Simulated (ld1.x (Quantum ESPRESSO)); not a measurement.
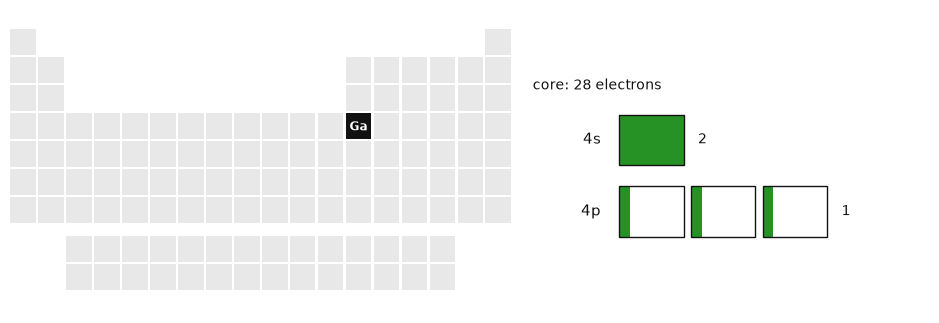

Left, the place of gallium in the periodic table; right, the valence shells of the reference configuration: a box for each of the 2l + 1 orbitals, shaded by the share of the shell that is filled, with the electron count at the right.

**Run report: Ga, pseudopotential generation (part 1 of 2)**

System: gallium (Ga, Z = 31), core [Ar] 3d10, reference valence 4s2 4p1, valence charge 3.
Method: TM potential, LDA (PZ), scalar-relativistic, made with ld1.x (Quantum ESPRESSO) 7.5.

## The input
```
 &input
   title='Ga', zed=31., rel=1, dft='PZ', iswitch=3,
   config='[Ar] 3d10 4s2 4p1 4d-2',
   nld=3, rlderiv=3.25, eminld=-3.0, emaxld=5.0, deld=0.02
 /
 &inputp
   pseudotype=2, tm=.true., lloc=-1, rcloc=1.35,
   nlcc=.true., rcore=1.12,
   file_pseudopw='Ga.UPF', file_wfcaegen='ae.wfc', file_wfcncgen='nc.wfc', file_beta='beta', file_chi='chi'
 /
3
4S  1  0   2.00   0.00  1.80  1.80  0.0
4P  2  1   1.00   0.00  2.75  2.75  0.0
4D  3  2  -2.00   0.05  3.00  3.00  0.0
 &test
   configts(1)='4s2 4p1'
 /
```

## Input of the test run
```
 &input
   title='Ga', zed=31., rel=1, dft='PZ', iswitch=2,
   config='[Ar] 3d10 4s2 4p1 4d-2'
 /
 &test
   file_pseudo='Ga.UPF', nconf=10,
   configts(1)='4s2 4p1',
   configts(2)='4s2 4p0',
   configts(3)='4s1 4p0',
   configts(4)='4s2 4p0.5',
   configts(5)='4s0 4p3',
   configts(6)='4s1 4p2',
   configts(7)='4s2 4p1.3',
   configts(8)='4s1 4p1',
   configts(9)='4s2 4p1', lsdts(9)=1,
   configts(10)='4s1 4p0', lsdts(10)=1
 /
```

Hardware: 1 CPU thread, shared host.

Launched with:
```bash
ld1.x < Ga.in > Ga.out
```

## Log
```
     Program LD1 v.7.5
     --------------------------- All-electron run ----------------------------

     Ga
     scalar relativistic calculation

     atomic number is 31.00
     dft =PZ   lsd =0 sic =0 latt =0  beta=0.20 tr2=1.0E-14
     Exchange-correlation= PZ
                           (   1   1   0   0   0   0   0)
     mesh =1205 r(mesh) = 101.09016 a.u. xmin = -7.00 dx = 0.01250
     1 Ry =  13.60569312 eV, c = 137.03599908

     n l     nl                  e(Ry)          e(Ha)          e(eV)
     1 0     1S 1( 2.00)      -750.4721      -375.2360    -10210.6928
     2 0     2S 1( 2.00)       -92.6130       -46.3065     -1260.0647
     2 1     2P 1( 6.00)       -80.7173       -40.3586     -1098.2145
     3 0     3S 1( 2.00)       -10.8359        -5.4179      -147.4293
     3 1     3P 1( 6.00)        -7.2509        -3.6254       -98.6531
     3 2     3D 1(10.00)        -1.4259        -0.7130       -19.4009
     4 0     4S 1( 2.00)        -0.6743        -0.3372        -9.1745
     4 1     4P 1( 1.00)        -0.2012        -0.1006        -2.7381

     final scf error:  4.2E-15 reached in  29 iterations

     Etot =   -3882.236433 Ry,   -1941.118217 Ha,  -52820.517539 eV

     Ekin =    3946.721748 Ry,    1973.360874 Ha,   53697.884951 eV
     Encl =   -9361.643666 Ry,   -4680.821833 Ha, -127371.650844 eV
     Eh   =    1677.889087 Ry,     838.944544 Ha,   22828.844013 eV
     Exc  =    -145.203603 Ry,     -72.601801 Ha,   -1975.595657 eV

     normalization and overlap integrals

     s(1S/1S) =  1.000000  <r> =   0.0487  <r2> =    0.0032  r(max) =   0.0319
     s(2S/2S) =  1.000000  <r> =   0.2182  <r2> =    0.0562  r(max) =   0.1833
     s(2P/2P) =  1.000000  <r> =   0.1909  <r2> =    0.0447  r(max) =   0.1464
     s(3S/3S) =  1.000000  <r> =   0.6531  <r2> =    0.4929  r(max) =   0.5647
     s(3P/3P) =  1.000000  <r> =   0.6799  <r2> =    0.5459  r(max) =   0.5647
     s(3D/3D) =  1.000000  <r> =   0.8112  <r2> =    0.8646  r(max) =   0.5305
     s(4S/4S) =  1.000000  <r> =   2.3304  <r2> =    6.3255  r(max) =   1.8748
     s(4P/4P) =  1.000000  <r> =   3.3736  <r2> =   13.7367  r(max) =   2.5307

     ------------------------ End of All-electron run ------------------------

     --------------------- Generating NC pseudopotential ---------------------

      Generating local potential from pseudized AE potential:
      Matching radius rcloc =   1.3500

      Local pseudo, rcloc= 1.338 Estimated cut-off energy=    13.77 Ry

      Computing core charge for nlcc:

       r > 1.12 : true rho core
       r < 1.12 : rho core = a sin(br)/r    a=  12.18  b=   2.31

      Integrated core pseudo-charge :   8.72

      Wfc   4S  rcut= 1.806  Using Troullier-Martins method

      Wfc   4P  rcut= 2.762  Using Troullier-Martins method

      Wfc   4D  rcut= 2.977  Using Troullier-Martins method

     ------------------- End of pseudopotential generation -------------------

     --------------------------- All-electron run ----------------------------

     Ga
     scalar relativistic calculation

     atomic number is 31.00
     dft =PZ   lsd =0 sic =0 latt =0  beta=0.20 tr2=1.0E-14
     Exchange-correlation= PZ
                           (   1   1   0   0   0   0   0)
     mesh =1205 r(mesh) = 101.09016 a.u. xmin = -7.00 dx = 0.01250
     1 Ry =  13.60569312 eV, c = 137.03599908

     n l     nl                  e(Ry)          e(Ha)          e(eV)
     1 0     1S 1( 2.00)      -750.4721      -375.2360    -10210.6928
     2 0     2S 1( 2.00)       -92.6130       -46.3065     -1260.0647
     2 1     2P 1( 6.00)       -80.7173       -40.3586     -1098.2145
     3 0     3S 1( 2.00)       -10.8359        -5.4179      -147.4293
     3 1     3P 1( 6.00)        -7.2509        -3.6254       -98.6531
     3 2     3D 1(10.00)        -1.4259        -0.7130       -19.4009
     4 0     4S 1( 2.00)        -0.6743        -0.3372        -9.1745
     4 1     4P 1( 1.00)        -0.2012        -0.1006        -2.7381

     final scf error:  4.2E-15 reached in  29 iterations

     Etot =   -3882.236433 Ry,   -1941.118217 Ha,  -52820.517539 eV

     Ekin =    3946.721748 Ry,    1973.360874 Ha,   53697.884951 eV
     Encl =   -9361.643666 Ry,   -4680.821833 Ha, -127371.650844 eV
     Eh   =    1677.889087 Ry,     838.944544 Ha,   22828.844013 eV
     Exc  =    -145.203603 Ry,     -72.601801 Ha,   -1975.595657 eV

     normalization and overlap integrals

     s(1S/1S) =  1.000000  <r> =   0.0487  <r2> =    0.0032  r(max) =   0.0319
     s(2S/2S) =  1.000000  <r> =   0.2182  <r2> =    0.0562  r(max) =   0.1833
     s(2P/2P) =  1.000000  <r> =   0.1909  <r2> =    0.0447  r(max) =   0.1464
     s(3S/3S) =  1.000000  <r> =   0.6531  <r2> =    0.4929  r(max) =   0.5647
     s(3P/3P) =  1.000000  <r> =   0.6799  <r2> =    0.5459  r(max) =   0.5647
     s(3D/3D) =  1.000000  <r> =   0.8112  <r2> =    0.8646  r(max) =   0.5305
     s(4S/4S) =  1.000000  <r> =   2.3304  <r2> =    6.3255  r(max) =   1.8748
     s(4P/4P) =  1.000000  <r> =   3.3736  <r2> =   13.7367  r(max) =   2.5307

     ------------------------ End of All-electron run ------------------------

     Computing logarithmic derivative in   3.26997
     Computing logarithmic derivative in   3.26997
     Computing the partial wave expansion
     R is outside the sphere for l=    0 j= 0.00
     R is outside the sphere for l=    1 j= 0.00
     R is outside the sphere for l=    2 j= 0.00

     ---------------------- Testing the pseudopotential ----------------------

     Ga
     scalar relativistic calculation

     atomic number is 31.00   valence charge is  3.00
     dft =PZ   lsd =0 sic =0 latt =0  beta=0.20 tr2=1.0E-14
     mesh =1205 r(mesh) = 101.09016 xmin = -7.00 dx = 0.01250

     n l     nl             e AE (Ry)        e PS (Ry)    De AE-PS (Ry)
     1 0     4S   1( 2.00)       -0.67431       -0.67431        0.00000
     2 1     4P   1( 1.00)       -0.20125       -0.20125        0.00000

     eps = 1.9E-15  iter =  4

     Etot =   -3882.236433 Ry,   -1941.118217 Ha,  -52820.517539 eV
     Etotps =   -17.119076 Ry,      -8.559538 Ha,    -232.916900 eV

     Ekin =       1.479057 Ry,       0.739528 Ha,      20.123594 eV
     Encl =      -8.512824 Ry,      -4.256412 Ha,    -115.822878 eV
     Ehrt =       3.076132 Ry,       1.538066 Ha,      41.852908 eV
     Ecxc =     -14.566468 Ry,      -7.283234 Ha,    -198.186895 eV
     (Ecc =     -12.727380 Ry,      -6.363690 Ha,    -173.164830 eV)
     Epseu=       1.405027 Ry,       0.702514 Ha,      19.116371 eV

     ---------------------- End of pseudopotential test ----------------------
```

## Output of the test run (extracts)
```
     ---------------------- Testing the pseudopotential ----------------------

     Ga
     scalar relativistic calculation

     atomic number is 31.00   valence charge is  3.00
     dft =PZ   lsd =0 sic =0 latt =0  beta=0.20 tr2=1.0E-14
     mesh =1205 r(mesh) = 101.09016 xmin = -7.00 dx = 0.01250

     n l     nl             e AE (Ry)        e PS (Ry)    De AE-PS (Ry)
     1 0     4S   1( 2.00)       -0.67431       -0.67431        0.00000
     2 1     4P   1( 1.00)       -0.20125       -0.20125        0.00000

     eps = 3.0E-15  iter =  4

     Etot =   -3882.236433 Ry,   -1941.118217 Ha,  -52820.517539 eV
     Etotps =   -17.119076 Ry,      -8.559538 Ha,    -232.916898 eV

     Ekin =       1.479057 Ry,       0.739529 Ha,      20.123597 eV
     Encl =      -8.512825 Ry,      -4.256412 Ha,    -115.822879 eV
     Ehrt =       3.076132 Ry,       1.538066 Ha,      41.852908 eV
     Ecxc =     -14.566468 Ry,      -7.283234 Ha,    -198.186896 eV
     (Ecc =     -12.727380 Ry,      -6.363690 Ha,    -173.164830 eV)
     Epseu=       1.405027 Ry,       0.702514 Ha,      19.116372 eV

     ---------------------- End of pseudopotential test ----------------------

     ---------------------- Testing the pseudopotential ----------------------

     Ga
     scalar relativistic calculation

     atomic number is 31.00   valence charge is  3.00
     dft =PZ   lsd =0 sic =0 latt =0  beta=0.20 tr2=1.0E-14
     mesh =1205 r(mesh) = 101.09016 xmin = -7.00 dx = 0.01250

     n l     nl             e AE (Ry)        e PS (Ry)    De AE-PS (Ry)
     1 0     4S   1( 2.00)       -1.22440       -1.22284       -0.00156
     2 1     4P   1( 0.00)       -0.68392       -0.68313       -0.00079

     eps = 4.4E-15  iter =  9

     Etot =   -3881.803644 Ry,   -1940.901822 Ha,  -52814.629149 eV
     Etotps =   -16.686480 Ry,      -8.343240 Ha,    -227.031131 eV
     dEtot_ae =       0.432789 Ry
     dEtot_ps =       0.432596 Ry,   Delta E=       0.000193 Ry

     Ekin =       0.997132 Ry,       0.498566 Ha,      13.566673 eV
     Encl =      -6.843507 Ry,      -3.421754 Ha,     -93.110662 eV
     Ehrt =       1.646801 Ry,       0.823401 Ha,      22.405874 eV
     Ecxc =     -14.205869 Ry,      -7.102934 Ha,    -193.280691 eV
     (Ecc =     -12.727380 Ry,      -6.363690 Ha,    -173.164830 eV)
     Epseu=       1.718962 Ry,       0.859481 Ha,      23.387674 eV

     ---------------------- End of pseudopotential test ----------------------

     ---------------------- Testing the pseudopotential ----------------------

     Ga
     scalar relativistic calculation

     atomic number is 31.00   valence charge is  3.00
     dft =PZ   lsd =0 sic =0 latt =0  beta=0.20 tr2=1.0E-14
     mesh =1205 r(mesh) = 101.09016 xmin = -7.00 dx = 0.01250

     n l     nl             e AE (Ry)        e PS (Ry)    De AE-PS (Ry)
     1 0     4S   1( 1.00)       -1.94604       -2.23835        0.29231  !
     2 1     4P   1( 0.00)       -1.32582       -1.32582        0.00000

     eps = 5.9E-15  iter = 12

     Etot =   -3880.223214 Ry,   -1940.111607 Ha,  -52793.126303 eV
     Etotps =   -14.965728 Ry,      -7.482864 Ha,    -203.619104 eV
     dEtot_ae =       2.013219 Ry
     dEtot_ps =       2.153348 Ry,   Delta E=      -0.140129 Ry

     Ekin =      -2.238348 Ry,      -1.119174 Ha,     -30.454275 eV
     Encl =       0.000000 Ry,       0.000000 Ha,       0.000000 eV
     Ehrt =       0.000000 Ry,       0.000000 Ha,       0.000000 eV
     Ecxc =     -12.727380 Ry,      -6.363690 Ha,    -173.164830 eV
     (Ecc =     -12.727380 Ry,      -6.363690 Ha,    -173.164830 eV)

     ---------------------- End of pseudopotential test ----------------------

     ---------------------- Testing the pseudopotential ----------------------

     Ga
     scalar relativistic calculation

     atomic number is 31.00   valence charge is  3.00
     dft =PZ   lsd =0 sic =0 latt =0  beta=0.20 tr2=1.0E-14
     mesh =1205 r(mesh) = 101.09016 xmin = -7.00 dx = 0.01250

     n l     nl             e AE (Ry)        e PS (Ry)    De AE-PS (Ry)
     1 0     4S   1( 2.00)       -0.93361       -0.93319       -0.00041
     2 1     4P   1( 0.50)       -0.42800       -0.42784       -0.00016

     eps = 1.2E-16  iter = 10

     Etot =   -3882.080586 Ry,   -1941.040293 Ha,  -52818.397136 eV
     Etotps =   -16.963243 Ry,      -8.481622 Ha,    -230.796680 eV
     dEtot_ae =       0.155847 Ry
     dEtot_ps =       0.155833 Ry,   Delta E=       0.000014 Ry

     Ekin =       1.280994 Ry,       0.640497 Ha,      17.428813 eV
     Encl =      -7.713398 Ry,      -3.856699 Ha,    -104.946126 eV
     Ehrt =       2.340998 Ry,       1.170499 Ha,      31.850906 eV
     Ecxc =     -14.395552 Ry,      -7.197776 Ha,    -195.861459 eV
     (Ecc =     -12.727380 Ry,      -6.363690 Ha,    -173.164830 eV)
     Epseu=       1.523714 Ry,       0.761857 Ha,      20.731185 eV

     ---------------------- End of pseudopotential test ----------------------

     ---------------------- Testing the pseudopotential ----------------------

     Ga
     scalar relativistic calculation

     atomic number is 31.00   valence charge is  3.00
     dft =PZ   lsd =0 sic =0 latt =0  beta=0.20 tr2=1.0E-14
     mesh =1205 r(mesh) = 101.09016 xmin = -7.00 dx = 0.01250

     n l     nl             e AE (Ry)        e PS (Ry)    De AE-PS (Ry)
     1 0     4S   1( 0.00)       -0.82530       -0.82530        0.00000
     2 1     4P   1( 3.00)       -0.30515       -0.30637        0.00122

     eps = 6.1E-15  iter =  7

     Etot =   -3881.240954 Ry,   -1940.620477 Ha,  -52806.973355 eV
     Etotps =   -16.120659 Ry,      -8.060330 Ha,    -219.332740 eV
     dEtot_ae =       0.995479 Ry
     dEtot_ps =       0.998417 Ry,   Delta E=      -0.002938 Ry

     Ekin =       1.951592 Ry,       0.975796 Ha,      26.552758 eV
     Encl =      -7.396851 Ry,      -3.698426 Ha,    -100.639286 eV
     Ehrt =       2.707259 Ry,       1.353629 Ha,      36.834130 eV
     Ecxc =     -14.265575 Ry,      -7.132787 Ha,    -194.093029 eV
     (Ecc =     -12.727380 Ry,      -6.363690 Ha,    -173.164830 eV)
     Epseu=       0.882916 Ry,       0.441458 Ha,      12.012686 eV

     ---------------------- End of pseudopotential test ----------------------

     ---------------------- Testing the pseudopotential ----------------------

     Ga
     scalar relativistic calculation

     atomic number is 31.00   valence charge is  3.00
     dft =PZ   lsd =0 sic =0 latt =0  beta=0.20 tr2=1.0E-14
     mesh =1205 r(mesh) = 101.09016 xmin = -7.00 dx = 0.01250

     n l     nl             e AE (Ry)        e PS (Ry)    De AE-PS (Ry)
     1 0     4S   1( 1.00)       -0.75559       -0.75530       -0.00029
     2 1     4P   1( 2.00)       -0.25722       -0.25684       -0.00039

     eps = 7.6E-15  iter = 12

     Etot =   -3881.750424 Ry,   -1940.875212 Ha,  -52813.905050 eV
     Etotps =   -16.633085 Ry,      -8.316542 Ha,    -226.304649 eV
     dEtot_ae =       0.486009 Ry
     dEtot_ps =       0.485991 Ry,   Delta E=       0.000018 Ry

     Ekin =       1.647250 Ry,       0.823625 Ha,      22.411980 eV
     Encl =      -8.119436 Ry,      -4.059718 Ha,    -110.470551 eV
     Ehrt =       2.864028 Ry,       1.432014 Ha,      38.967084 eV
     Ecxc =     -14.435727 Ry,      -7.217864 Ha,    -196.408074 eV
     (Ecc =     -12.727380 Ry,      -6.363690 Ha,    -173.164830 eV)
     Epseu=       1.410800 Ry,       0.705400 Ha,      19.194911 eV

     ---------------------- End of pseudopotential test ----------------------
```

(Continued in part 2.) Outcome of the run: generated.

Timing: the run behind this took 1.3 s on one thread (processor not recorded).
